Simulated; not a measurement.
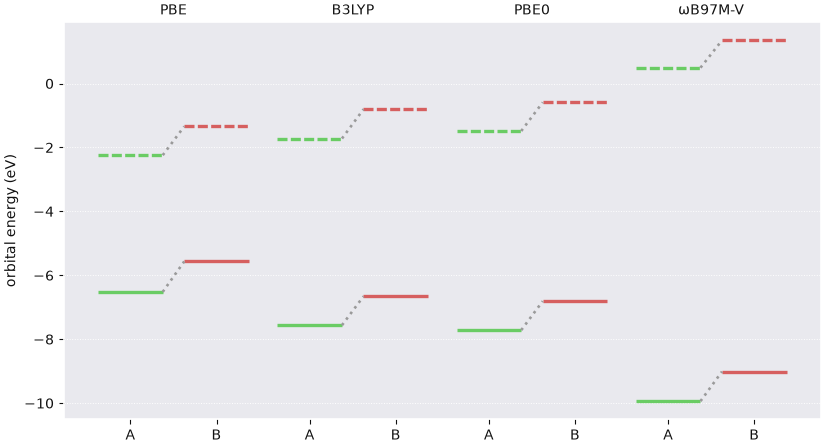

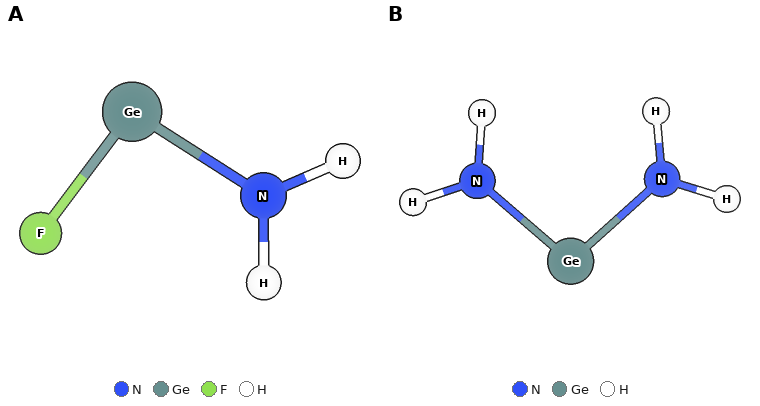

One change: A, GeNH₂F (SMILES [NH2][Ge][F]), becomes B, GeN₂H₄ (SMILES [NH2][Ge][NH2]). F on Ge is replaced by NH₂. HOMO (solid) and LUMO (dashed) computed in def2-TZVPP at PBE0-D4/def2-TZVP geometries, both minima by their frequencies, gas phase. Empty levels above zero depend strongly on the basis.

Question: What does the change do to HOMO and LUMO?

Answer: PBE: the HOMO rises by 0.95 eV, the LUMO rises by 0.90 eV, and the separation goes from 4.28 to 4.22 eV. B3LYP: the HOMO rises by 0.90 eV, the LUMO rises by 0.92 eV, and the separation goes from 5.84 to 5.85 eV. PBE0: the HOMO rises by 0.91 eV, the LUMO rises by 0.90 eV, and the separation goes from 6.23 to 6.22 eV. ωB97M-V: the HOMO rises by 0.93 eV, the LUMO rises by 0.86 eV, and the separation goes from 10.43 to 10.36 eV.

Question: Do the functionals agree on the effect?

Answer: They agree on the direction for both levels; the HOMO shift lies between 0.90 and 0.95 eV and the LUMO shift between 0.86 and 0.92 eV, while the separations themselves differ by up to 6.2 eV between functionals.
